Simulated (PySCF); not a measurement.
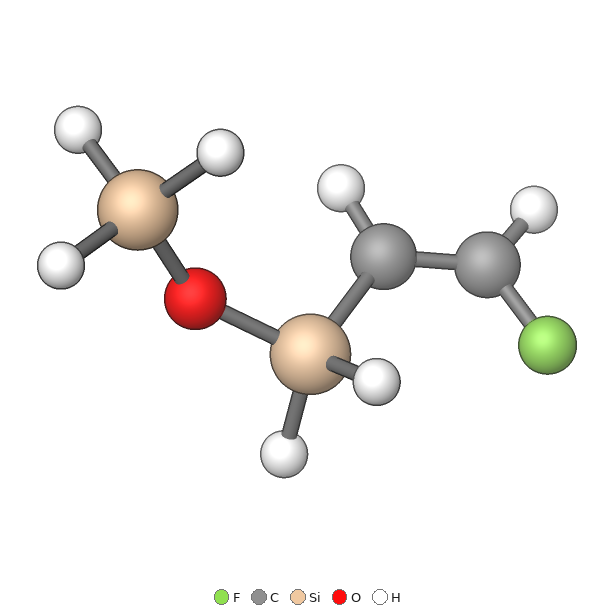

The picture shows a molecular structure as a ball-and-stick model.

The geometry was computed by an optimisation with PBE0-D3(BJ)/def2-SVP. No frequency run is at hand to confirm it as a minimum.

Describe the molecule.

It has 13 atoms: 2 carbon, 7 hydrogen, 1 fluorine, 1 oxygen and 2 silicon (C₂H₇FOSi₂). Its SMILES string is `F/C=C\[SiH2]O[SiH3]`. It has no ring. Among its groups: alkene, C–F bond, Si–H bond, Si–O bond. The point group is C1. Coordination: 2 C trigonal planar; 2 Si tetrahedral; 1 O bent.

The parts below concern this one geometry. Atoms keep their numbers from picture to picture.

### Geometry

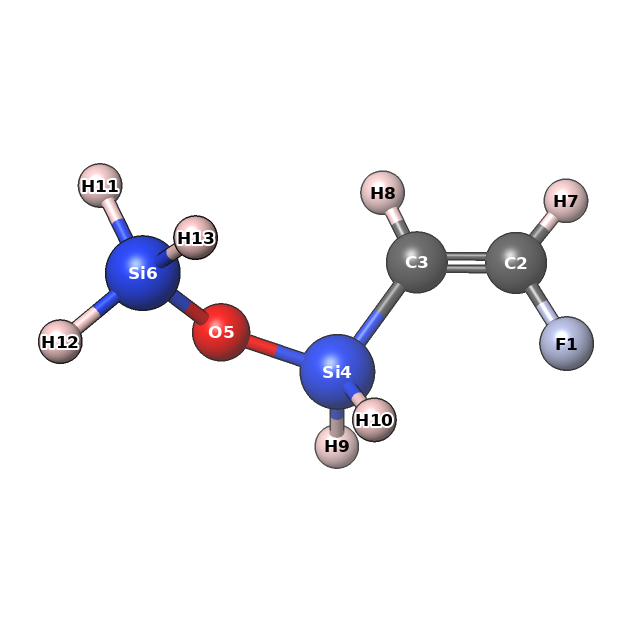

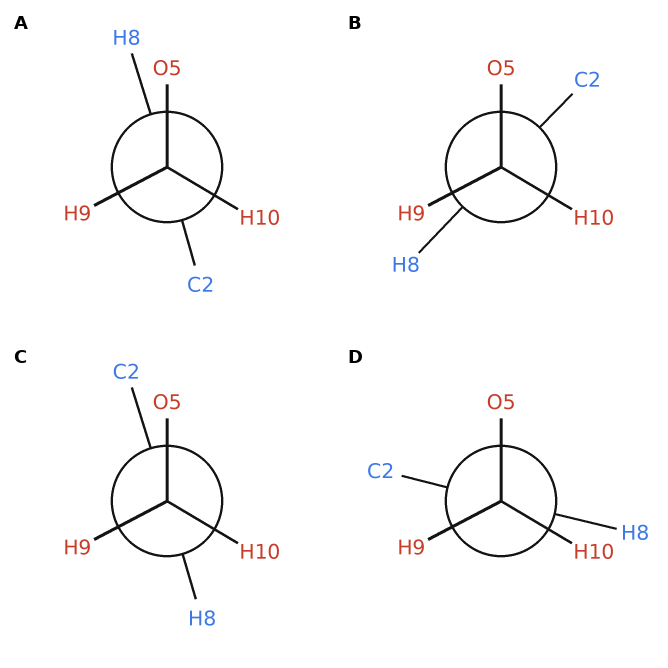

Atoms fade into the background with distance from the viewer. Bonds that would overlap in a projection are set slightly apart. No frequency run is at hand to confirm it as a minimum.

Question: Which Newman projection shows the view along Si4–C3, with Si4 in front?

Answer: A. The torsion angle O5–Si4–C3–C2 is 164°, antiperiplanar (anti).

### Dipole moment

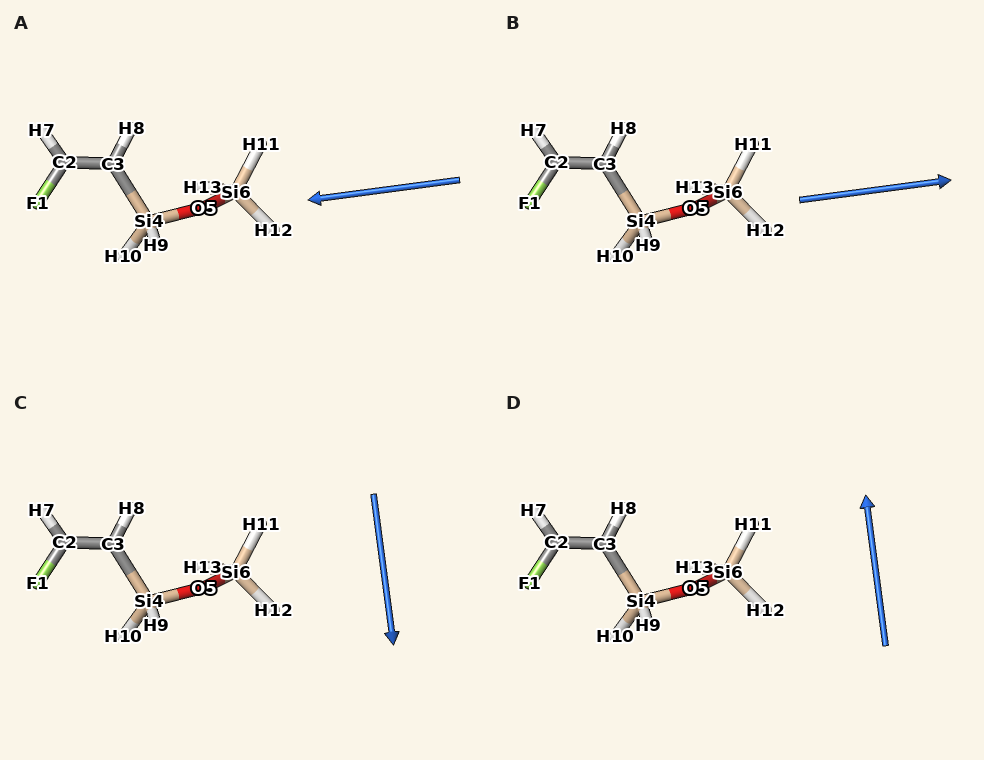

The same molecule four times, each with an arrow. No frequency run is at hand to confirm it as a minimum. Properties computed with PBE0/def2-TZVP, gas phase (PySCF 2.14.0).

Question: Which arrow points along the dipole moment, from the negative to the positive end?

Answer: D. The dipole moment is 1.51 D; it points from the side of H9, H10 to the side of H7 (the outermost atoms at the two ends).

### Polarisability

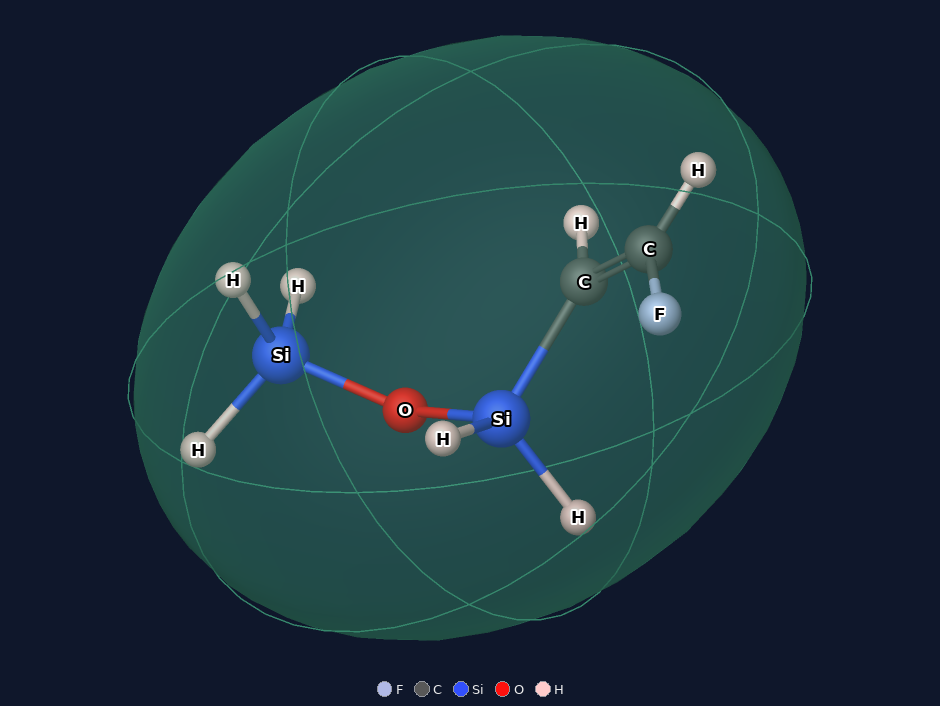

The ellipsoid shows the static dipole polarisability: its half-axes are proportional to the principal values. No frequency run is at hand to confirm it as a minimum. Computed with PBE0/aug-cc-pVDZ (PySCF 2.14.0).

Question: How large and how anisotropic is the polarisability?

Answer: Principal values 69.8, 77.7, 101.4 bohr³; mean 82.9 bohr³ (12.29 Å³); anisotropy 28.5 bohr³, so the longest axis is 1.45 times the shortest.

### Excitation

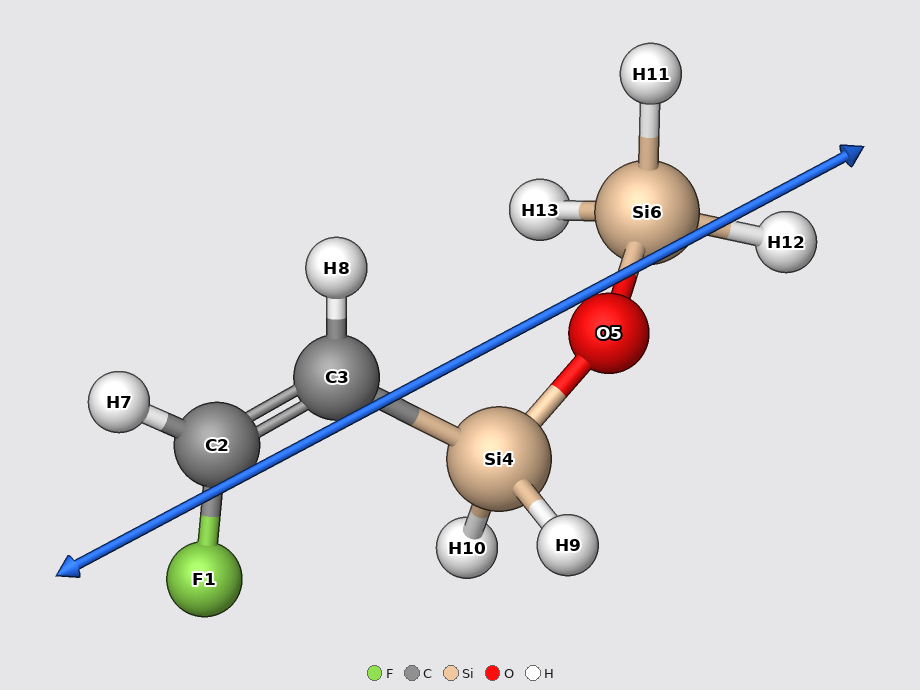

The double arrow shows the direction of the transition dipole to excited singlet state 4 (its length means nothing). No frequency run is at hand to confirm it as a minimum. Properties computed with TDDFT PBE0/def2-SVP, vertical, gas phase, core orbitals frozen in the response (PySCF 2.14.0).

Question: How is the transition polarised?

Answer: Close to the long direction F1···Si6.

Question: Where does the transition lie, and how strong is it?

Answer: 7.42 eV (167 nm), oscillator strength 0.14, mainly HOMO−2 → LUMO (weight 0.64); transition dipole 2.26 D.

Wall times with 13 atoms in the input: TDDFT PBE0/def2-SVP, 9.4 s; TDDFT PBE0/aug-cc-pVDZ, 21 s; TDDFT PBE0/def2-TZVP, 24 s; PBE0-D3(BJ)/def2-SVP geometry optimisation, 58 s. They ran on one thread of Intel Xeon 6975P-C. Each time covers all that its run computed. The hosts were shared with other jobs.
